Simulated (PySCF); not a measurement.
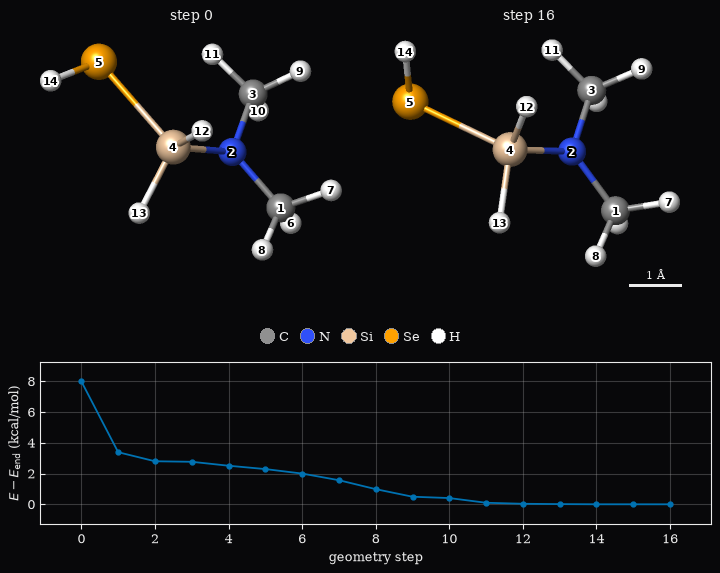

First and last geometry of a relaxation of C2H9NSeSi, with the history of the run. The picture is a ball-and-stick view, seen at a tilt.

The start comes from GFN2-xTB. Its atoms were then displaced at random by about 0.01 Å.

These are results of PBE0-D3(BJ)/def2-SVP geometry optimisation, gas phase in PySCF, not measurements. 

What do the curves and the structures tell?

It converged. Se5 moves most after the best rigid fit: 0.96 Å. By element the largest moves are Se 0.96 Å, H 0.69 Å, C 0.19 Å, N 0.10 Å, Si 0.05 Å. Among the contacts that change: Se5–H14 1.410 → 1.470 Å, Si4–H13 1.440 → 1.491 Å, C1–H8 1.055 → 1.100 Å, C3–H9 1.067 → 1.108 Å. Bond angles that change, for instance: C1–N2–Si4 118.7° → 122.8°, H6–C1–H8 111.2° → 107.7°, N2–Si4–Se5 106.6° → 109.8°. Among other motions, groups turn about Si4–Se5 by about 65°, N2–Si4 by about 30°. Over 16 geometry steps the energy falls by 7.99 kcal/mol. Cost: 2.7 min on 1 thread of Arm Neoverse V1 (shared host).
